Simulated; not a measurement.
**Iron, beta-Sn type under LDA: from relaxation to bulk modulus**

Aim: take iron in the beta-Sn type structure, relax it, solve it on a dense k-mesh, switch on spin-orbit coupling, then scale the cell to 7 volumes from 88 to 112 % of the relaxed one and try a fit of the equation of state. The k-meshes are 14×14×10 for the relaxation; 26×26×24 for the dense run; 16×16×15 for spin-orbit coupling; 18×18×17 for the volumes.

Method: DFT LDA (PW92), plane waves (420 eV) with PAW, scalar-relativistic; the PAW data stem from PBE, with regenerated cores.

## (1) Starting point

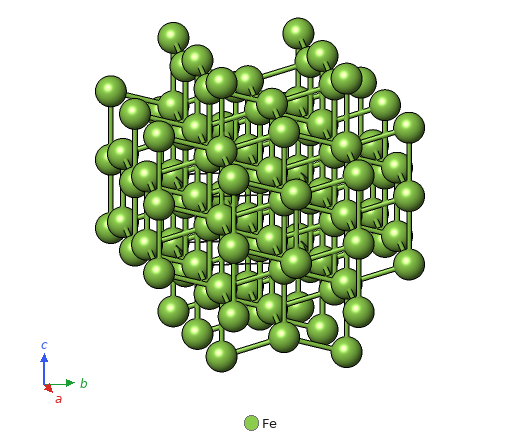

The structure, seen slightly off an axis (iron green). 2×1×2 conventional cells are drawn; the run uses a primitive one. Any atoms on the faces are drawn again on the opposite ones, and bonded neighbours outside are added.

Structure file:

```cif
data_structure
_symmetry_space_group_name_H-M 'P 1'
_symmetry_Int_Tables_number 1
_cell_length_a 3.4042
_cell_length_b 3.4042
_cell_length_c 3.4042
_cell_angle_alpha 97.454
_cell_angle_beta 97.454
_cell_angle_gamma 137.779
_cell_volume 24.73
loop_
_atom_site_label
_atom_site_type_symbol
_atom_site_fract_x
_atom_site_fract_y
_atom_site_fract_z
_atom_site_occupancy
Fe1 Fe 0.00000 0.00000 0.00000 1
Fe2 Fe 0.75000 0.25000 0.50000 1
```

## (2) Relaxing cell and atoms

The input, input.yaml:

```yaml
crystal:
  lattice:
    - [-2.245591907, 2.245591907, 1.2260931812]
    - [2.245591907, -2.245591907, 1.2260931812]
    - [2.245591907, 2.245591907, -1.2260931812]
  atoms:
    - { symbol: Fe, position: [0.0, 0.0, 0.0] }
    - { symbol: Fe, position: [0.75, 0.25, 0.5] }
hamiltonian:
  xc: lda
  pseudopotentials:
    kind: paw
    paw:
      Fe: "pseudopotentials/Fe.paw"
basis:
  ecutwfc: 420
  fft_grid_basis: typed
kpoints:
  mp_grid: { grid: [14, 14, 10], shift: [0, 0, 0] }
magnetization:
  spin_polarized: false
scf:
  occupations: { method: fermi_dirac, width: 0.1 }
relax:
  max_steps: 60
  f_tol: 0.01
  cell: {}
```

Launch:

```sh
> dft run input.yaml --threads 2 --pin off --max-ram 5120MiB --backend cpu --events-out ev --progress --plain --runs-dir out
```

Output:

```text
Warning: <dir> the record states the generating functional pbe (its physics header spells it `PBE`), which answers neither for hamiltonian.xc's functional nor for the lda family's — results may be inconsistent (PPs are generated against a specific XC)
Warning: crystal.symmetry: narrowed to the stabiliser of the k-point mesh — unitary ops 16 → 4; excluded 12 operations that carry a point of the 14×14×10 mesh (shift [0, 0, 0]) off the mesh (the run samples exactly the mesh kpoints.mp_grid names, as under crystal.symmetry.detect: false, and its converged state has the mesh's symmetry, not the crystal's; ε∞, the Born charges and the force constants of a linear response (`dielectric:` by the response, `phonons.method: dfpt`) are averaged over those of the crystal's operations that the state keeps within a tolerance, where `mesh_tensors`, `unaveraged_element` or `gamma_mean_max_change_ev_ang2` stands beside them; a row that `dielectric.field_direction` solves alone is averaged likewise, with nothing beside; a Γ-centred mesh of equal divisions is mapped onto itself by every operation and keeps the whole group, as does a half-shifted one under kpoints.further_shifts: images)
Warning: RAYON_NUM_THREADS=2 ignored (pool sized by the plan → 2); use --threads N
Engine: dft, x86_64-unknown-linux-gnu
Pseudopotentials: kind: paw
Pseudopotential: Fe, paw, valence charge 16, recommended cutoff 420 eV (normal), <dir>
Functional definition: SPW92
  exchange = slater_x
  correlation = pw_c
Crystal: 2 atoms, lattice volume = 24.731 Å³
Basis set: ecut = 420 eV, 485 PW (Γ)
Bands: 20, of which v1, the nominal top of the filled ones, is band 16 counted from 1 (15 counted from 0)
Symmetry: 4 space group operations
k-points: 534 of 1960
Non-local potential: Fe, projectors of the file, l = 0: 3, l = 1: 2, l = 2: 3, l = 3: 1
PAW form: soft (Blöchl's): semilocal exchange-correlation on the pseudo side does not see the compensation charge
PAW frozen core: Fe, regenerated for the run's functional, and the local potential with it (the file was generated under x = pbe(κ = 0.804, μ = 0.2195149727645171), c = pbe(β = 0.06672455060314922))
PAW one-centre angular grid: Fe, 590 points (default); XC on 64 Gauss nodes
Initial density: superposition of atomic densities (neutral atoms: chi_scale 0, normalization atom), corrected by the library's trained network
Initial wavefunctions: pseudopotential atomic-orbital guess
Functional: x = slater, c = lda
SCF iter   1: F=—  HF=-8838.217491 eV  |F-HF|=—  |Δ(HF+E_count)|=         —  Δρ=2.29e-2  dr2=6.52e-2  ethr=1.77e-3  ⟨swp⟩=4.8  Hψ=87049  notcnv=0  defer=304
automatic band count: the SCF goes on with 24 bands, as 20 were too few: the levels above may hold too much charge
preconditioner: auto → none  [metal: Δε(μ)=0.000 eV  Ē_g=9.076 eV  σ=0.100 eV  W_gap=0.00  n_scr=8 (ndim 8)  ℏωp=29.9 eV  f_vac=0.000  D(μ)=5.84/eV (n_scr^D=126)  sad-step TF]
SCF iter   2: F=—  HF=-8838.206600 eV  |F-HF|=—  |Δ(HF+E_count)|=   1.09e-2  Δρ=9.85e-3  dr2=1.22e-2  ethr=2.04e-4  ⟨swp⟩=2.0  Hψ=19757  notcnv=0  defer=366
SCF iter   3: F=—  HF=-8838.204533 eV  |F-HF|=—  |Δ(HF+E_count)|=   2.07e-3  Δρ=2.24e-3  dr2=3.71e-4  ethr=3.81e-5  ⟨swp⟩=2.3  Hψ=16929  notcnv=0  defer=366
SCF iter   4: F=—  HF=-8838.204410 eV  |F-HF|=—  |Δ(HF+E_count)|=   1.23e-4  Δρ=9.04e-4  dr2=4.96e-5  ethr=1.16e-6  ⟨swp⟩=1.7  Hψ=16835  notcnv=0  defer=366
SCF iter   5: F=—  HF=-8838.204398 eV  |F-HF|=—  |Δ(HF+E_count)|=   1.21e-5  Δρ=2.34e-4  dr2=3.29e-6  ethr=1.55e-7  ⟨swp⟩=1.0  Hψ=12499  notcnv=0  defer=366
SCF iter   6: F=-8838.204398 eV  HF=-8838.204398 eV  |F-HF|=3.47e-8  |Δ(HF+E_count)|=   4.08e-7  Δρ=2.80e-5  dr2=4.64e-8  ethr=3.13e-10  ⟨swp⟩=4.0  Hψ=52694  notcnv=0
SCF 1 converged in 6 iterations: F = -8838.204398 eV  dr2 = 4.64e-8
relax step   1: F+E_penalty+E_count = -8838.20439752 eV  Δ(F+E_penalty+E_count) = +0.000e0 eV  max|allowed force component| = 3.544e-4 eV/Å  Δτ_max = 0.0000 Å  P = -31.233 GPa  Ω = 24.731 Å³  (6 SCF iters, dr2 threshold 1.00e-7 eV, accepted)
Crystal: 2 atoms, lattice volume = 22.142 Å³
Basis set: ecut = 420 eV, 419 PW (Γ)
Bands: 24, of which v1, the nominal top of the filled ones, is band 16 counted from 1 (15 counted from 0)
Initial density: handed on by an earlier stage of this run
Initial wavefunctions: those handed on with the density
iter 1 solved again at ethr=2.18e-4 eV; its pass at ethr=3.10e-3 eV (dr2=6.98e-2 eV) is discarded
SCF iter   1: F=—  HF=-8838.605299 eV  |F-HF|=—  |Δ(HF+E_count)|=         —  Δρ=2.25e-2  dr2=7.13e-2  ethr=2.18e-4  ⟨swp⟩=1.1  Hψ=68435  notcnv=0
preconditioner: auto → none  [metal: Δε(μ)=0.002 eV  Ē_g=10.017 eV  σ=0.100 eV  W_gap=0.01  n_scr=4 (ndim 8)  ℏωp=31.6 eV  f_vac=0.000  D(μ)=5.08/eV (n_scr^D=94)]
SCF iter   2: F=—  HF=-8838.588515 eV  |F-HF|=—  |Δ(HF+E_count)|=   1.68e-2  Δρ=3.00e-3  dr2=9.82e-4  ethr=2.18e-4  ⟨swp⟩=2.2  Hψ=20267  notcnv=0
SCF iter   3: F=—  HF=-8838.588225 eV  |F-HF|=—  |Δ(HF+E_count)|=   2.90e-4  Δρ=9.42e-4  dr2=4.41e-5  ethr=3.07e-6  ⟨swp⟩=2.0  Hψ=17287  notcnv=0
SCF iter   4: F=—  HF=-8838.588293 eV  |F-HF|=—  |Δ(HF+E_count)|=   6.80e-5  Δρ=3.04e-4  dr2=7.33e-6  ethr=1.38e-7  ⟨swp⟩=2.0  Hψ=22299  notcnv=0
SCF iter   5: F=—  HF=-8838.588305 eV  |F-HF|=—  |Δ(HF+E_count)|=   1.18e-5  Δρ=3.17e-4  dr2=5.79e-6  ethr=2.29e-8  ⟨swp⟩=2.0  Hψ=21520  notcnv=0
SCF iter   6: F=-8838.588302 eV  HF=-8838.588302 eV  |F-HF|=5.36e-9  |Δ(HF+E_count)|=   2.32e-6  Δρ=1.15e-5  dr2=1.01e-8  ethr=6.25e-10  ⟨swp⟩=4.1  Hψ=50950  notcnv=0
SCF 2 converged in 6 iterations: F = -8838.588302 eV  dr2 = 1.01e-8
relax step   2: F+E_penalty+E_count = -8838.58830228 eV  Δ(F+E_penalty+E_count) = -3.839e-1 eV  max|allowed force component| = 3.811e-4 eV/Å  Δτ_max = 0.0000 Å  P = -12.864 GPa  Ω = 22.142 Å³  energy of the carried Pulay correction = +2.419e-3 eV  (6 SCF iters, dr2 threshold 2.00e-7 eV, accepted)
Crystal: 2 atoms, lattice volume = 20.563 Å³
Basis set: ecut = 420 eV, 407 PW (Γ)
iter 1 solved again at ethr=6.89e-5 eV; its pass at ethr=3.10e-3 eV (dr2=2.21e-2 eV) is discarded
SCF iter   1: F=—  HF=-8838.651904 eV  |F-HF|=—  |Δ(HF+E_count)|=         —  Δρ=1.44e-2  dr2=2.26e-2  ethr=6.89e-5  ⟨swp⟩=2.3  Hψ=75165  notcnv=0
preconditioner: auto → none  [metal: Δε(μ)=0.001 eV  Ē_g=10.737 eV  σ=0.100 eV  W_gap=0.00  n_scr=4 (ndim 8)  ℏωp=32.8 eV  f_vac=0.000  D(μ)=4.41/eV (n_scr^D=90)]
SCF iter   2: F=—  HF=-8838.645755 eV  |F-HF|=—  |Δ(HF+E_count)|=   6.15e-3  Δρ=3.23e-3  dr2=6.98e-4  ethr=6.89e-5  ⟨swp⟩=2.3  Hψ=17526  notcnv=0
SCF iter   3: F=—  HF=-8838.645659 eV  |F-HF|=—  |Δ(HF+E_count)|=   9.60e-5  Δρ=9.94e-4  dr2=4.77e-5  ethr=2.18e-6  ⟨swp⟩=2.0  Hψ=20030  notcnv=0
SCF iter   4: F=—  HF=-8838.645723 eV  |F-HF|=—  |Δ(HF+E_count)|=   6.40e-5  Δρ=2.18e-4  dr2=4.30e-6  ethr=1.49e-7  ⟨swp⟩=2.0  Hψ=21626  notcnv=0
SCF iter   5: F=—  HF=-8838.645727 eV  |F-HF|=—  |Δ(HF+E_count)|=   3.94e-6  Δρ=1.67e-4  dr2=1.65e-6  ethr=1.34e-8  ⟨swp⟩=2.6  Hψ=20297  notcnv=0
SCF iter   6: F=-8838.645727 eV  HF=-8838.645727 eV  |F-HF|=9.97e-9  |Δ(HF+E_count)|=   6.63e-7  Δρ=1.07e-5  dr2=1.03e-8  ethr=6.25e-10  ⟨swp⟩=3.9  Hψ=50470  notcnv=0
SCF 3 converged in 6 iterations: F = -8838.645727 eV  dr2 = 1.03e-8
relax step   3: F+E_penalty+E_count = -8838.64572660 eV  Δ(F+E_penalty+E_count) = -5.742e-2 eV  max|allowed force component| = 1.136e-3 eV/Å  Δτ_max = 0.0000 Å  P = +6.582 GPa  Ω = 20.563 Å³  energy of the carried Pulay correction = +3.983e-3 eV  (6 SCF iters, dr2 threshold 2.00e-7 eV, accepted)
[... from here on, the SCF cycles and remarks between the steps are left out ...]
relax step   4: F+E_penalty+E_count = -8838.65621582 eV  Δ(F+E_penalty+E_count) = -1.049e-2 eV  max|allowed force component| = 1.071e-3 eV/Å  Δτ_max = 0.0000 Å  P = +0.381 GPa  Ω = 21.009 Å³  energy of the carried Pulay correction = +3.501e-3 eV  (6 SCF iters, dr2 threshold 2.00e-7 eV, accepted)
relax step   5: F+E_penalty+E_count = -8838.65847279 eV  Δ(F+E_penalty+E_count) = -2.257e-3 eV  max|allowed force component| = 1.250e-3 eV/Å  Δτ_max = 0.0000 Å  P = -0.136 GPa  Ω = 21.062 Å³  energy of the carried Pulay correction = +3.423e-3 eV  (6 SCF iters, dr2 threshold 2.00e-7 eV, accepted)
relax step   6: F+E_penalty+E_count = -8838.66018543 eV  Δ(F+E_penalty+E_count) = -1.713e-3 eV  max|allowed force component| = 5.346e-3 eV/Å  Δτ_max = 0.0009 Å  P = -0.095 GPa  Ω = 21.061 Å³  energy of the carried Pulay correction = +3.417e-3 eV  (6 SCF iters, dr2 threshold 2.00e-7 eV, accepted)
relax step   7: F+E_penalty+E_count = -8838.66551326 eV  Δ(F+E_penalty+E_count) = -5.328e-3 eV  max|allowed force component| = 1.546e-2 eV/Å  Δτ_max = 0.0010 Å  P = +0.071 GPa  Ω = 21.052 Å³  energy of the carried Pulay correction = +3.412e-3 eV  (6 SCF iters, dr2 threshold 2.00e-7 eV, accepted)
relax step   8: F+E_penalty+E_count = -8838.74095130 eV  Δ(F+E_penalty+E_count) = -7.544e-2 eV  max|allowed force component| = 2.943e-2 eV/Å  Δτ_max = 0.0093 Å  P = -0.235 GPa  Ω = 20.949 Å³  energy of the carried Pulay correction = +3.520e-3 eV  (6 SCF iters, dr2 threshold 2.00e-7 eV, accepted)
relax step   9: F+E_penalty+E_count = -8838.89077072 eV  Δ(F+E_penalty+E_count) = -1.498e-1 eV  max|allowed force component| = 3.079e-2 eV/Å  Δτ_max = 0.0100 Å  P = +0.073 GPa  Ω = 20.691 Å³  energy of the carried Pulay correction = +3.802e-3 eV  (6 SCF iters, dr2 threshold 2.00e-7 eV, accepted)
relax step  10: F+E_penalty+E_count = -8839.09772378 eV  Δ(F+E_penalty+E_count) = -2.070e-1 eV  max|allowed force component| = 1.850e-1 eV/Å  Δτ_max = 0.0088 Å  P = +1.677 GPa  Ω = 20.285 Å³  energy of the carried Pulay correction = +4.251e-3 eV  (6 SCF iters, dr2 threshold 2.00e-7 eV, accepted)
relax step  11: F+E_penalty+E_count = -8839.34144073 eV  Δ(F+E_penalty+E_count) = -2.437e-1 eV  max|allowed force component| = 3.531e-1 eV/Å  Δτ_max = 0.0026 Å  P = +3.981 GPa  Ω = 19.777 Å³  energy of the carried Pulay correction = +4.833e-3 eV  (6 SCF iters, dr2 threshold 2.00e-7 eV, accepted)
relax step  12: F+E_penalty+E_count = -8839.53174365 eV  Δ(F+E_penalty+E_count) = -1.903e-1 eV  max|allowed force component| = 1.414e-1 eV/Å  Δτ_max = 0.0155 Å  P = +3.588 GPa  Ω = 19.384 Å³  energy of the carried Pulay correction = +5.324e-3 eV  (6 SCF iters, dr2 threshold 2.00e-7 eV, accepted)
relax step  13: F+E_penalty+E_count = -8839.62835452 eV  Δ(F+E_penalty+E_count) = -9.661e-2 eV  max|allowed force component| = 1.402e-1 eV/Å  Δτ_max = 0.0198 Å  P = +0.151 GPa  Ω = 19.183 Å³  energy of the carried Pulay correction = +5.613e-3 eV  (6 SCF iters, dr2 threshold 2.00e-7 eV, accepted)
relax step  14: F+E_penalty+E_count = -8839.64805032 eV  Δ(F+E_penalty+E_count) = -1.970e-2 eV  max|allowed force component| = 7.632e-4 eV/Å  Δτ_max = 0.0028 Å  P = +2.131 GPa  Ω = 19.165 Å³  energy of the carried Pulay correction = +5.626e-3 eV  (6 SCF iters, dr2 threshold 2.00e-7 eV, accepted)
relax step  15: F+E_penalty+E_count = -8839.64846342 eV  Δ(F+E_penalty+E_count) = -4.131e-4 eV  max|allowed force component| = 1.827e-3 eV/Å  Δτ_max = 0.0002 Å  P = +1.363 GPa  Ω = 19.200 Å³  energy of the carried Pulay correction = +5.584e-3 eV  (6 SCF iters, dr2 threshold 2.00e-7 eV, accepted)
relax step  16: F+E_penalty+E_count = -8839.64867948 eV  Δ(F+E_penalty+E_count) = -2.161e-4 eV  max|allowed force component| = 9.836e-5 eV/Å  Δτ_max = 0.0001 Å  P = +0.200 GPa  Ω = 19.259 Å³  energy of the carried Pulay correction = +5.517e-3 eV  (6 SCF iters, dr2 threshold 2.00e-7 eV, accepted)
relax step  17: F+E_penalty+E_count = -8839.64868288 eV  Δ(F+E_penalty+E_count) = -3.400e-6 eV  max|allowed force component| = 2.866e-5 eV/Å  Δτ_max = 0.0000 Å  P = +0.009 GPa  Ω = 19.269 Å³  energy of the carried Pulay correction = +5.506e-3 eV  (6 SCF iters, dr2 threshold 2.00e-7 eV, accepted)
relax step  18: F+E_penalty+E_count = -8839.73580052 eV  Δ(F+E_penalty+E_count) = -8.712e-2 eV  max|allowed force component| = 1.152e-4 eV/Å  Δτ_max = 0.0000 Å  P = +5.776 GPa  Ω = 19.269 Å³  stress off target by 1.61e1 GPa  SCF on the basis re-selected at this cell (its energy is not comparable with the rows above)  (7 SCF iters)
relax step  19: F+E_penalty+E_count = -8839.75894044 eV  Δ(F+E_penalty+E_count) = -2.314e-2 eV  max|allowed force component| = 1.029e-4 eV/Å  Δτ_max = 0.0000 Å  P = +1.790 GPa  Ω = 19.460 Å³  energy of the carried Pulay correction = -2.153e-4 eV  (6 SCF iters, dr2 threshold 2.00e-7 eV, accepted)
relax step  20: F+E_penalty+E_count = -8839.76176557 eV  Δ(F+E_penalty+E_count) = -2.825e-3 eV  max|allowed force component| = 9.029e-5 eV/Å  Δτ_max = 0.0000 Å  P = -0.000 GPa  Ω = 19.555 Å³  energy of the carried Pulay correction = -3.213e-4 eV  (6 SCF iters, dr2 threshold 2.00e-7 eV, accepted)
relax step  21: F+E_penalty+E_count = -8839.76177204 eV  Δ(F+E_penalty+E_count) = -6.471e-6 eV  max|allowed force component| = 1.612e-5 eV/Å  Δτ_max = 0.0000 Å  P = +0.002 GPa  Ω = 19.555 Å³  energy of the carried Pulay correction = -3.190e-4 eV  (6 SCF iters, dr2 threshold 4.86e-8 eV, accepted)
relax step  22: F+E_penalty+E_count = -8839.76236197 eV  Δ(F+E_penalty+E_count) = -5.899e-4 eV  max|allowed force component| = 2.710e-5 eV/Å  Δτ_max = 0.0000 Å  P = +0.061 GPa  Ω = 19.555 Å³  stress off target by 1.92e-1 GPa  SCF on the basis re-selected at this cell (its energy is not comparable with the rows above)  (6 SCF iters)
relax step  23: F+E_penalty+E_count = -8839.76236275 eV  Δ(F+E_penalty+E_count) = -7.813e-7 eV  max|allowed force component| = 8.841e-6 eV/Å  Δτ_max = 0.0000 Å  P = +0.001 GPa  Ω = 19.558 Å³  energy of the carried Pulay correction = -3.501e-6 eV  (6 SCF iters, dr2 threshold 9.18e-8 eV, accepted)
iter 1 solved again at ethr=1.60e-9 eV; its pass at ethr=3.10e-3 eV (dr2=5.12e-7 eV) is discarded
SCF iter   1: F=—  HF=-8839.762367 eV  |F-HF|=—  |Δ(HF+E_count)|=         —  Δρ=1.41e-6  dr2=6.18e-11  ethr=1.60e-9  ⟨swp⟩=4.4  Hψ=95448  notcnv=0
SCF iter   2: F=—  HF=-8839.762367 eV  |F-HF|=—  |Δ(HF+E_count)|=   2.71e-8  Δρ=9.05e-7  dr2=4.61e-11  ethr=1.00e-12  ⟨swp⟩=2.6  Hψ=23044  notcnv=0
SCF iter   3: F=—  HF=-8839.762367 eV  |F-HF|=—  |Δ(HF+E_count)|=  9.09e-12  Δρ=5.25e-7  dr2=3.05e-11  ethr=1.00e-12  ⟨swp⟩=1.0  Hψ=12816  notcnv=0
iter 4 did not close the SCF: its close was put off for the readings that it lacked (scf_convergence_deferred on its scf_iter line)
SCF iter   4: F=-8839.762367 eV  HF=-8839.762367 eV  |F-HF|=5.46e-12  |Δ(HF+E_count)|=  5.46e-12  Δρ=1.04e-7  dr2=1.17e-12  ethr=1.00e-12  ⟨swp⟩=1.0  Hψ=12816  notcnv=0
iter 5 did not close the SCF: its close was put off for the readings that it lacked (scf_convergence_deferred on its scf_iter line)
SCF iter   5: F=-8839.762367 eV  HF=-8839.762367 eV  |F-HF|=1.82e-12  |Δ(HF+E_count)|=  3.64e-12  Δρ=3.51e-8  dr2=1.50e-13  ethr=1.00e-12  ⟨swp⟩=1.0  Hψ=12816  notcnv=0
iter 6 did not close the SCF: its close was put off for the readings that it lacked (scf_convergence_deferred on its scf_iter line)
SCF iter   6: F=-8839.762367 eV  HF=-8839.762367 eV  |F-HF|=0.00e0  |Δ(HF+E_count)|=  1.82e-12  Δρ=3.92e-9  dr2=6.67e-16  ethr=1.00e-12  ⟨swp⟩=1.0  Hψ=12816  notcnv=0
iter 7 did not close the SCF: its close was put off for the readings that it lacked (scf_convergence_deferred on its scf_iter line)
SCF iter   7: F=-8839.762367 eV  HF=-8839.762367 eV  |F-HF|=0.00e0  |Δ(HF+E_count)|=    0.00e0  Δρ=2.01e-9  dr2=3.30e-16  ethr=1.00e-12  ⟨swp⟩=1.0  Hψ=12816  notcnv=0
SCF iter   8: F=-8839.762367 eV  HF=-8839.762367 eV  |F-HF|=1.82e-12  |Δ(HF+E_count)|=    0.00e0  Δρ=2.38e-10  dr2=4.38e-18  ethr=1.00e-12  ⟨swp⟩=2.2  Hψ=34861  notcnv=0
SCF 24 converged in 8 iterations: F = -8839.762367 eV  dr2 = 4.38e-18
relax step  24: F+E_penalty+E_count = -8839.76236671 eV  Δ(F+E_penalty+E_count) = -3.955e-6 eV  max|allowed force component| = 7.868e-6 eV/Å  Δτ_max = 0.0000 Å  P = +0.001 GPa  Ω = 19.558 Å³  stress off target by 4.66e-3 GPa  SCF on the basis re-selected at this cell (its energy is not comparable with the rows above)  (8 SCF iters)
basis re-selected at this cell: Δ(F+E_penalty+E_count) = -3.955e-6 eV, ΔP = -0.000 GPa vs the last step (what re-selecting the basis moved, of the pressure what is left beyond the Pulay correction that the steps carried, after the strain that the cell walked since its last selection, with what the two solves' SCF thresholds leave and, on support functions, any second-order correction that the steps lacked; it is no measure of the basis error at this ecutwfc). This SCF's stress stands 4.66e-3 GPa from its target on what of the cell is left free (relax.cell.stress_tol is 5.00e-2 GPa) and its largest allowed force component is 7.87e-6 eV/Å (relax.f_tol is 1.00e-2 eV/Å): within both
SCF converged after 8 iterations
Free energy (F): -8839.762367 eV
Harris-Foulkes:  -8839.762367 eV  (|F-HF|=1.82e-12)
Internal energy: -8839.643656 eV  (E = F + TS)
E sigma→0 (E₀):  -8839.703011 eV
Entropy (-TS):   -0.118711 eV (-59.355 meV/atom)
Fermi energy:    21.753601 eV
--- Per-component energies (eV) ---
  E_band       = -325.021459
  E_kinetic    = 715.348012
  E_local      = -3771.985655  (includes V_loc(G=0)·N_el)
  E_nonlocal   = 436.115871
  E_hartree    = 1597.965633
  E_xc         = -238.824485
  E_vxc        = -309.155981  (∫ρ·V_xc dr)
  E_paw        = -2607.026463  (= ΣΔE_a)
  E_vpaw       = -591.276601  (= ΣTr[D̂ρ^β])
  E_aug_tail   = 0.001630  (compensation charges beyond the density's cutoff)
  E_ewald      = -4972.041269
  E_core_change = 0.803071  (= ΣΔE_core)
  E_smearing   = -0.118711  (= −TS)
  E_closure    = 0.000000  (closes the sum)
  Σ components = -8839.762367   (vs F -8839.762367, Δ=0.00e0)
--- Forces (eV/Å), atoms counted from 1 ---
  atom   1  Fe     0.00000787    -0.00000787     0.00000000
  atom   2  Fe    -0.00000787     0.00000787    -0.00000000
  max |Σ_I F_I| component: 0.00e0 eV/Å
--- Stress (GPa, compression-positive) ---
        0.001692      -0.002967      -0.000076
       -0.002967       0.001692      -0.000076
       -0.000076      -0.000076      -0.000746
  P = ⅓ Tr σ = 0.0009 GPa (0.009 kbar)
--- Relaxed structure (21 steps of the walk, 21 accepted, 3 SCFs on fresh bases) ---
  F+E_penalty+E_count = -8839.76236671 eV   max|allowed force component| = 7.868e-6 eV/Å   (the final SCF, on the basis selected at the relaxed cell)
  cell:  # Å, volume = 19.5583 Å³
    - [-2.78471349579597, 2.783768058373496, 1.1882236623197735]
    - [2.783768058373496, -2.78471349579597, 1.1882236623197735]
    - [1.4784430664451154, 1.4784430664451154, -1.1899552326906357]
  atoms:
    - { symbol: Fe, position: [-1.458145554027205e-5, 1.458145554027205e-5, 0.0] }
    - { symbol: Fe, position: [0.7500145814555403, 0.24998541854445971, 0.5000000000000002] }
```

Run time: 2 min. Hardware: 2 threads of Intel Xeon Platinum 8488C (Sapphire Rapids), shared host; peak memory 0.62 GiB.

The walk, from the log:

```tsv
step	energy change (meV/atom)	largest force (eV/Å)	pressure (GPa)	volume (Å³/atom)
1	0.00	0.0004	-31.23	12.366
2	-191.95	0.0004	-12.86	11.071
3	-220.66	0.0011	6.58	10.282
4	-225.91	0.0011	0.38	10.504
5	-227.04	0.0013	-0.14	10.531
6	-227.89	0.0053	-0.10	10.531
7	-230.56	0.0155	0.07	10.526
8	-268.28	0.0294	-0.23	10.474
9	-343.19	0.0308	0.07	10.346
10	-446.66	0.1850	1.68	10.143
11	-568.52	0.3531	3.98	9.889
12	-663.67	0.1414	3.59	9.692
13	-711.98	0.1402	0.15	9.591
14	-721.83	0.0008	2.13	9.582
15	-722.03	0.0018	1.36	9.600
16	-722.14	0.0001	0.20	9.629
17	-722.14	0.0000	0.01	9.634
18	-765.70	0.0001	5.78	9.634
19	-777.27	0.0001	1.79	9.730
20	-778.68	0.0001	0.00	9.778
21	-778.69	0.0000	0.00	9.777
22	-778.98	0.0000	0.06	9.777
23	-778.98	0.0000	0.00	9.779
24	-778.98	0.0000	0.00	9.779
```

Steps that repeat a cell are solved on a basis chosen anew, so their changes of energy are no gain of the relaxation.

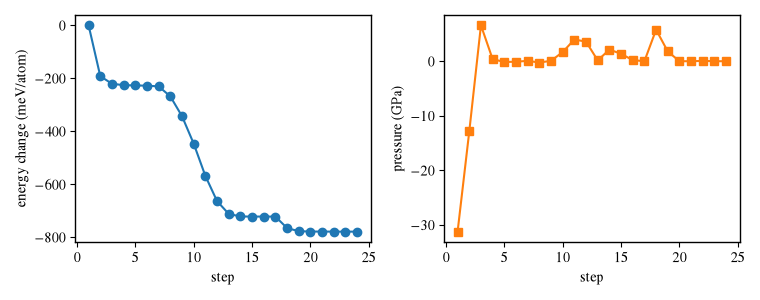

Energy and pressure over the accepted steps.

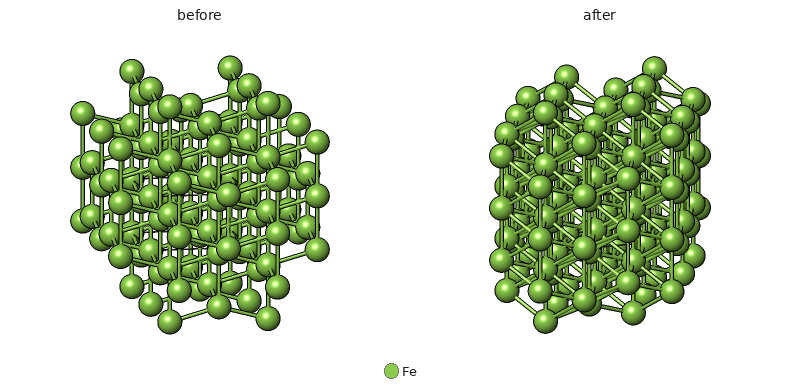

Start and end of the relaxation side by side. The cells drawn are those of the first picture.

Changes in the cell that was computed:

|  | before | after | change |
| --- | --- | --- | --- |
| a (Å) | 3.404 | 4.113 | +20.8 % |
| b (Å) | 3.404 | 4.113 | +20.8 % |
| c (Å) | 3.404 | 2.406 | -29.3 % |
| α (°) | 97.45 | 98.22 | +0.8 % |
| β (°) | 97.45 | 98.22 | +0.8 % |
| γ (°) | 137.78 | 146.42 | +6.3 % |
| volume (Å³/atom) | 12.366 | 9.779 | -20.9 % |
| shortest distance (Å) | 2.328 | 2.307 | -0.9 % |
| space group (spins left aside) | I4_1/amd | Fddd | changed |

(Part 1 of 2 ends here.)
